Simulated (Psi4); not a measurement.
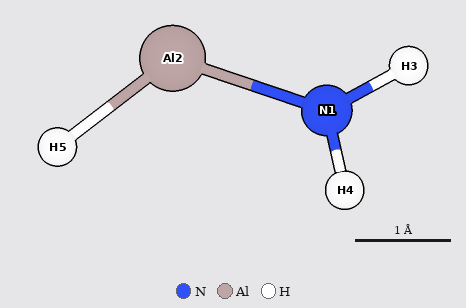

*The input geometry (ball-and-stick view, seen at a tilt; atoms are numbered from 1 in the order of the input). Sticks mark near contacts.*

# Run report: AlNH₃ (charge +1), single-point calculation

System: AlNH₃, charge +1.
Method: CCSD(T)/aug-cc-pVDZ, RHF (Psi4 1.11).

The geometry is that of the parent species in another charge or spin state. The geometry comes from this level: PBE0-D4/def2-TZVP.

Input file (calc.dat):
```
memory 1600 MB

molecule {
  1 1
  N     -0.22034207    -1.24873102     0.33089104
  Al     1.58094488     1.57584262     0.22827892
  H      0.28062433    -2.84460474     1.23871547
  H     -1.90919030    -1.47927761    -0.52421003
  H      0.36244947     3.85768691    -1.35191007
  units bohr
  symmetry c1
}

set globals {
  reference rhf
  puream true
  scf_type pk
  num_frozen_docc 6
  d_convergence 1e-08
  e_convergence 1e-08
}

energy_value = energy("ccsd(t)/aug-cc-pVDZ")
print_variables()
```

Machine: 1 thread of Intel Xeon @ 2.50GHz (Skylake/Cascade Lake), 189 GiB of memory available, shared host.

Launch command:
```bash
psi4 -n 1 calc.dat calc.out
```

Log:
```
Psi4 1.11 release

   => Loading Basis Set <=

    Name: AUG-CC-PVDZ
    Role: ORBITAL
    Keyword: BASIS

         ---------------------------------------------------------
                                   SCF
                              RHF Reference
                        1 Threads,   1525 MiB Core
         ---------------------------------------------------------

  ==> Geometry <==

    Molecular point group: c1
    Full point group: C1

    Geometry (in Bohr), charge = 1, multiplicity = 1:

       Center              X                  Y                   Z               Mass
    ------------   -----------------  -----------------  -----------------  -----------------
         N           -1.090519281507    -1.806872565609     0.100242166107    14.003074004430
         AL           0.710767668493     1.017701074391    -0.002369953893    26.981538530000
         H           -0.589552881507    -3.402746285609     1.008066596107     1.007825032230
         H           -2.779367511507    -2.037419155609    -0.754858903893     1.007825032230
         H           -0.507727741507     3.299545364391    -1.582558943893     1.007825032230

  Running in c1 symmetry.

  Rotational constants: A =      5.08033  B =      0.45751  C =      0.41972 [cm^-1]
  Rotational constants: A = 152304.41881  B =  13715.89502  C =  12582.74591 [MHz]
  Nuclear repulsion =   46.235092004163874

  Charge       = 1
  Multiplicity = 1
  Electrons    = 22
  Nalpha       = 11
  Nbeta        = 11

  ==> Algorithm <==

  SCF Algorithm Type is PK.
  DIIS enabled.
  MOM disabled.
  Fractional occupation disabled.
  Guess Type is SAD.
  Energy threshold   = 1.00e-08
  Density threshold  = 1.00e-08
  Integral threshold = 1.00e-12

  ==> Primary Basis <==

  Basis Set: AUG-CC-PVDZ
    Blend: AUG-CC-PVDZ
    Number of shells: 35
    Number of basis functions: 77
    Number of Cartesian functions: 81
    Spherical Harmonics?: true
    Max angular momentum: 2

  ==> Integral Setup <==

  Using in-core PK algorithm.
   Calculation information:
      Number of atoms:                   5
      Number of AO shells:              35
      Number of primitives:             99
      Number of atomic orbitals:        81
      Number of basis functions:        77

      Integral cutoff                 1.00e-12
      Number of threads:                 1

  Performing in-core PK
  Using 9021012 doubles for integral storage.
  We computed 198758 shell quartets total.
  Whereas there are 198765 unique shell quartets.

  ==> DiskJK: Disk-Based J/K Matrices <==

    J tasked:                  Yes
    K tasked:                  Yes
    wK tasked:                  No
    Memory [MiB]:             1144
    Schwarz Cutoff:          1E-12

  Minimum eigenvalue in the overlap matrix is 4.5606099127E-04.
  Reciprocal condition number of the overlap matrix is 5.8856282096E-05.
    Using symmetric orthogonalization.

  ==> Pre-Iterations <==

  SCF Guess: Superposition of Atomic Densities via on-the-fly atomic UHF (no occupation information).

   -------------------------
    Irrep   Nso     Nmo
   -------------------------
     A         77      77
   -------------------------
    Total      77      77
   -------------------------

  ==> Iterations <==

                        Total Energy        Delta E     RMS |[F,P]|

   @RHF iter SAD:  -297.27020521972770   -2.97270e+02   0.00000e+00
   @RHF iter   1:  -297.69781887498505   -4.27614e-01   6.76475e-03 ADIIS/DIIS
   @RHF iter   2:  -297.78261327505072   -8.47944e-02   4.49067e-03 ADIIS/DIIS
   @RHF iter   3:  -297.83651200605829   -5.38987e-02   4.37507e-04 ADIIS/DIIS
   @RHF iter   4:  -297.83764241690147   -1.13041e-03   7.30192e-05 DIIS
   @RHF iter   5:  -297.83768135220885   -3.89353e-05   1.51193e-05 DIIS
   @RHF iter   6:  -297.83768363721862   -2.28501e-06   3.67920e-06 DIIS
   @RHF iter   7:  -297.83768382605143   -1.88833e-07   1.17352e-06 DIIS
   @RHF iter   8:  -297.83768384839095   -2.23395e-08   3.44198e-07 DIIS
   @RHF iter   9:  -297.83768385040457   -2.01362e-09   7.12618e-08 DIIS
   @RHF iter  10:  -297.83768385046159   -5.70139e-11   9.32982e-09 DIIS
  Energy and wave function converged.

  ==> Post-Iterations <==

    Orbital Energies [Eh]
    ---------------------

    Doubly Occupied:

       1A    -58.800427     2A    -15.754901     3A     -5.206355
       4A     -3.519695     5A     -3.519337     6A     -3.517397
       7A     -1.320356     8A     -0.847365     9A     -0.815913
      10A     -0.695396    11A     -0.609853

    Virtual:

      12A     -0.258999    13A     -0.152995    14A     -0.100932
      15A     -0.087392    16A     -0.073962    17A     -0.059580
      18A     -0.047713    19A     -0.041160    20A     -0.037437
      21A     -0.027250    22A     -0.024232    23A      0.001816
      24A      0.014778    25A      0.026922    26A      0.057128
      27A      0.063884    28A      0.080202    29A      0.087612
      30A      0.094568    31A      0.117025    32A      0.162490
      33A      0.184034    34A      0.188831    35A      0.190576
      36A      0.219422    37A      0.224443    38A      0.239778
      39A      0.286036    40A      0.319213    41A      0.325123
      42A      0.357776    43A      0.370298    44A      0.377369
      45A      0.382294    46A      0.431974    47A      0.441435
      48A      0.477764    49A      0.501484    50A      0.572202
      51A      0.640653    52A      0.680673    53A      0.686192
      54A      0.714442    55A      0.772153    56A      0.880545
      57A      0.936417    58A      1.103023    59A      1.145886
      60A      1.224542    61A      1.673509    62A      1.695760
      63A      1.750283    64A      1.828967    65A      1.841972
      66A      1.884979    67A      1.917486    68A      2.046070
      69A      2.065533    70A      2.233266    71A      2.265337
      72A      2.357541    73A      2.485488    74A      2.580438
      75A      2.635139    76A      3.101660    77A      3.329752

    Final Occupation by Irrep:
              A
    DOCC [    11 ]
    NA   [    11 ]
    NB   [    11 ]

  @RHF Final Energy:  -297.83768385046159

   => Energetics <=

    Nuclear Repulsion Energy =             46.2350920041638744
    One-Electron Energy =                -498.9315626568807147
    Two-Electron Energy =                 154.8587868022551675
    Total Energy =                       -297.8376838504616444

Computation Completed

Properties will be evaluated at   0.000000,   0.000000,   0.000000 [a0]

Properties computed using the SCF density matrix

 Multipole Moments:

 ------------------------------------------------------------------------------------
     Multipole            Electronic (a.u.)      Nuclear  (a.u.)        Total (a.u.)
 ------------------------------------------------------------------------------------

 L = 1.  Multiply by 2.5417464519 to convert [e a0] to [Debye]
 Dipole X            :          3.4774112           -2.2703034            1.2071078
 Dipole Y            :          2.1677188           -1.5586141            0.6091047
 Dipole Z            :          1.0946157           -0.6584655            0.4361502
 Magnitude           :                                                    1.4206846

 ------------------------------------------------------------------------------------

	total time  =          5 seconds =       0.08 minutes
 MINTS: Wrapper to libmints.

   Calculation information:
      Number of threads:                 1
      Number of atoms:                   5
      Number of AO shells:              35
      Number of SO shells:              35
      Number of primitives:             99
      Number of atomic orbitals:        81
      Number of basis functions:        77

      Number of irreps:                  1
      Integral cutoff                 1.00e-12
      Number of functions per irrep: [  77 ]

 OEINTS: Overlap, kinetic, potential, dipole, and quadrupole integrals
         stored in file 35.

      Computing two-electron integrals...done
      Computed 4410789 non-zero two-electron integrals.
        Stored in file 33.

	Wfn Parameters:
	--------------------
	Wavefunction         = CCSD_T
	Number of irreps     = 1
	Number of MOs        = 77
	Number of active MOs = 71
	AO-Basis             = NONE
	Semicanonical        = false
	Reference            = RHF
	Print Level          = 1

	IRREP	# MOs	# FZDC	# DOCC	# SOCC	# VIRT	# FZVR
	-----	-----	------	------	------	------	------
	 A	   77	    6	    5	    0	    66	    0
	Transforming integrals...
	IWL integrals will be deleted.
	(OO|OO)...
	Presorting SO-basis two-electron integrals.
	Sorting File: SO Ints (nn|nn) nbuckets = 1
	Constructing frozen core operators
	Starting first half-transformation.
	Sorting half-transformed integrals.
	First half integral transformation complete.
	Starting second half-transformation.
	Two-electron integral transformation complete.
	(OO|OV)...
	Starting second half-transformation.
	Two-electron integral transformation complete.
	(OO|VV)...
	Starting second half-transformation.
	Two-electron integral transformation complete.
	(OV|OO)...
	Starting first half-transformation.
	Sorting half-transformed integrals.
	First half integral transformation complete.
	Starting second half-transformation.
	Two-electron integral transformation complete.
	(OV|OV)...
	Starting second half-transformation.
	Two-electron integral transformation complete.
	(OV|VV)...
	Starting second half-transformation.
	Two-electron integral transformation complete.
	(VV|OO)...
	Starting first half-transformation.
	Sorting half-transformed integrals.
	First half integral transformation complete.
	Starting second half-transformation.
	Two-electron integral transformation complete.
	(VV|OV)...
	Starting second half-transformation.
	Two-electron integral transformation complete.
	(VV|VV)...
	Starting second half-transformation.
	Two-electron integral transformation complete.
	Frozen core energy     =   -317.41690960072503

	Size of irrep 0 of <ab|cd> integrals:     18.975 (MW) /    151.798 (MB)
	Total:                                    18.975 (MW) /    151.798 (MB)

	Size of irrep 0 of <ia|bc> integrals:      1.437 (MW) /     11.500 (MB)
	Total:                                     1.437 (MW) /     11.500 (MB)

	Size of irrep 0 of tijab amplitudes:       0.109 (MW) /      0.871 (MB)
	Total:                                     0.109 (MW) /      0.871 (MB)

	Nuclear Rep. energy          =     46.23509200416387
	SCF energy                   =   -297.83768385046159
	One-electron energy          =    -44.73396582234446
	Two-electron energy          =     18.07809956844192
	Reference energy             =   -297.83768385046369

	total time  =          5 seconds =       0.08 minutes
            **************************
            *                        *
            *        CCENERGY        *
            *                        *
            **************************

    Nuclear Rep. energy (wfn)     =   46.235092004163874
    SCF energy          (wfn)     = -297.837683850461588
    Reference energy    (file100) = -297.837683850463691

    Input parameters:
    -----------------
    Wave function   =     CCSD_T
    Reference wfn   =     RHF
    Brueckner       =     No
    Memory (Mbytes) =     1600.0
    Maxiter         =     50
    R_Convergence   =     1.0e-07
    E_Convergence   =     1.0e-08
    Restart         =     Yes
    DIIS            =     Yes
    AO Basis        =     NONE
    ABCD            =     NEW
    Cache Level     =     2
    Cache Type      =     LOW
    Print Level     =     1
    Num. of threads =     1
    # Amps to Print =     10
    Print MP2 Amps? =     No
    Analyze T2 Amps =     No
    Print Pair Ener =     No
    Local CC        =     No
    SCS-MP2         =     False
    SCSN-MP2        =     False
    SCS-CCSD        =     False

MP2 correlation energy -0.2372784312142615
                Solving CC Amplitude Equations
                ------------------------------
  Iter             Energy              RMS        T1Diag      D1Diag    New D1Diag    D2Diag
  ----     ---------------------    ---------   ----------  ----------  ----------   --------
     0        -0.237278431214262    0.000e+00    0.000000    0.000000    0.000000    0.134977
     1        -0.248010158143460    5.970e-02    0.011480    0.027460    0.027460    0.157057
     2        -0.255671783634000    2.457e-02    0.012906    0.029759    0.029759    0.171440
     3        -0.258217947527472    1.279e-02    0.016489    0.038962    0.038962    0.180334
     4        -0.258138461817373    4.367e-03    0.017747    0.042092    0.042092    0.182314
     5        -0.258168074573221    1.947e-03    0.018394    0.043873    0.043873    0.183025
     6        -0.258188671736362    7.251e-04    0.018605    0.044515    0.044515    0.183182
     7        -0.258176603118874    2.989e-04    0.018640    0.044659    0.044659    0.183190
     8        -0.258176479306185    1.084e-04    0.018647    0.044703    0.044703    0.183216
     9        -0.258179100750799    3.885e-05    0.018648    0.044709    0.044709    0.183229
    10        -0.258178037431300    1.498e-05    0.018646    0.044703    0.044703    0.183230
    11        -0.258178433062728    5.658e-06    0.018645    0.044698    0.044698    0.183231
    12        -0.258178390239249    1.901e-06    0.018645    0.044697    0.044697    0.183231
    13        -0.258178432311870    9.072e-07    0.018645    0.044696    0.044696    0.183232
    14        -0.258178448290492    3.420e-07    0.018645    0.044696    0.044696    0.183232
    15        -0.258178451087840    1.385e-07    0.018645    0.044696    0.044696    0.183232
    16        -0.258178449776295    5.846e-08    0.018645    0.044696    0.044696    0.183232

    Iterations converged.

    Largest TIA Amplitudes:
              4   1        -0.0405858749
              2   0         0.0245345312
              3   0        -0.0179825879
              4  13        -0.0125854557
              4  47         0.0078677726
              3  45        -0.0078668973
              4   5        -0.0077232851
              1  59        -0.0060152994
              2   3         0.0054196385
              4  21        -0.0051585214

    Largest TIjAb Amplitudes:
      3   3   0   0        -0.0658189299
      4   4   1   1        -0.0364119467
      2   2   0   0        -0.0291319563
      4   4  47  47        -0.0256738764
      4   4   1  13        -0.0250710321
      4   4  13   1        -0.0250710321
      2   3   0   0         0.0248154449
      3   2   0   0         0.0248154449
      3   3   0  19        -0.0243356873
      3   3  19   0        -0.0243356873

    SCF energy       (wfn)                    = -297.837683850461588
    Reference energy (file100)                = -297.837683850463691

    Opposite-spin MP2 correlation energy      =   -0.184607649752379
    Same-spin MP2 correlation energy          =   -0.052670781461883
    Singles MP2 correlation energy            =   -0.000000000000000
    MP2 correlation energy                    =   -0.237278431214262
      * MP2 total energy                      = -298.074962281677927

    Opposite-spin CCSD correlation energy     =   -0.211282057425670
    Same-spin CCSD correlation energy         =   -0.046896392350625
    Singles CCSD correlation energy           =    0.000000000000000
    CCSD correlation energy                   =   -0.258178449776295
      * CCSD total energy                     = -298.095862300240015

            **************************
            *                        *
            *        CCTRIPLES       *
            *                        *
            **************************

    Wave function   =    CCSD_T
    Reference wfn   =      RHF

    Nuclear Rep. energy (wfn)                =   46.235092004163874
    SCF energy          (wfn)                = -297.837683850461588
    Reference energy    (file100)            = -297.837683850463691
    CCSD energy         (file100)            =   -0.258178449776295
    Total CCSD energy   (file100)            = -298.095862300240015

    Number of ijk index combinations:               35
    Approx. words needed per explicit thread:         1149984
    Number of threads for explicit ijk threading:    1

    MKL num_threads set to 1 for explicit threading.

    (T) energy                                =   -0.007857128286711
      * CCSD(T) total energy                  = -298.103719428526688

  Variable Map:
  ----------------------------------------------------------------------------
  "(T) CORRECTION ENERGY"                 =>      -0.007857128287
  "CC D1 DIAGNOSTIC"                      =>       0.044696104353
  "CC D2 DIAGNOSTIC"                      =>       0.183231838961
  "CC NEW D1 DIAGNOSTIC"                  =>       0.044696104353
  "CC T1 DIAGNOSTIC"                      =>       0.018645071491
  "CCSD CORRELATION ENERGY"               =>      -0.258178449776
  "CCSD DOUBLES ENERGY"                   =>      -0.258178449776
  "CCSD ITERATIONS"                       =>      16.000000000000
  "CCSD OPPOSITE-SPIN CORRELATION ENERGY" =>      -0.211282057426
  "CCSD SAME-SPIN CORRELATION ENERGY"     =>      -0.046896392351
  "CCSD SINGLES ENERGY"                   =>       0.000000000000
  "CCSD TOTAL ENERGY"                     =>    -298.095862300240
  "CCSD(T) CORRELATION ENERGY"            =>      -0.266035578063
  "CCSD(T) TOTAL ENERGY"                  =>    -298.103719428527
  "CURRENT CORRELATION ENERGY"            =>      -0.266035578063
  "CURRENT ENERGY"                        =>    -298.103719428527
  "CURRENT REFERENCE ENERGY"              =>    -297.837683850462
  "DD SOLVATION ENERGY"                   =>       0.000000000000
  "HF KINETIC ENERGY"                     =>     297.585453694392
  "HF POTENTIAL ENERGY"                   =>    -595.423137544853
  "HF TOTAL ENERGY"                       =>    -297.837683850462
  "HF VIRIAL RATIO"                       =>       2.000847588996
  "MP2 CORRELATION ENERGY"                =>      -0.237278431214
  "MP2 DOUBLES ENERGY"                    =>      -0.237278431214
  "MP2 OPPOSITE-SPIN CORRELATION ENERGY"  =>      -0.184607649752
  "MP2 SAME-SPIN CORRELATION ENERGY"      =>      -0.052670781462
  "MP2 SINGLES ENERGY"                    =>      -0.000000000000
  "MP2 TOTAL ENERGY"                      =>    -298.074962281678
  "NUCLEAR REPULSION ENERGY"              =>      46.235092004164
  "ONE-ELECTRON ENERGY"                   =>    -498.931562656881
  "PCM POLARIZATION ENERGY"               =>       0.000000000000
  "PE ENERGY"                             =>       0.000000000000
  "SCF ITERATION ENERGY"                  =>    -297.837683850462
  "SCF ITERATIONS"                        =>      10.000000000000
  "SCF TOTAL ENERGY"                      =>    -297.837683850462
  "TWO-ELECTRON ENERGY"                   =>     154.858786802255

  Array Variable Map:
  ----------------------------------------------------------------------------
  "CURRENT DIPOLE"                        =>       1.207107809844 ... 0.436150219872 1 by 3
  "SCF DIPOLE"                            =>       1.207107809844 ... 0.436150219872 1 by 3
  "SCF TOTAL ENERGIES"                    =>    -297.270205219728 ... -297.837683850462 1 by 11

    Psi4 run time: 0:00:27.86
```

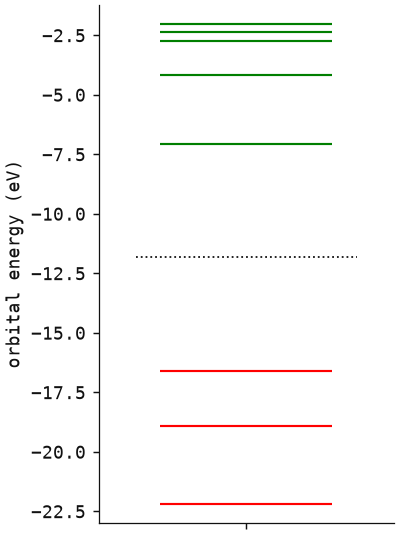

*Orbital energies near the frontier (SCF reference); the dotted line parts filled from empty levels, and levels within 0.02 eV of each other stand side by side.*

Highest filled −16.59 eV, lowest empty −7.05 eV, 9.54 eV apart.

Key numbers:

| quantity | value |
| --- | --- |
| outcome | converged |
| total energy | −298.103719 hartree |
| SCF energy | −297.837684 hartree |
| MP2 energy | −298.074962 hartree |
| CCSD energy | −298.095862 hartree |
| correlation energy | −0.266036 hartree |
| (T) correction | −0.007857 hartree |
| basis functions | 77 |
| T1 diagnostic | 0.019 |
| HOMO of the SCF reference | −16.59 eV |
| LUMO of the SCF reference | −7.05 eV |
| wall time | 30 s |
| peak memory | 0.49 GiB |
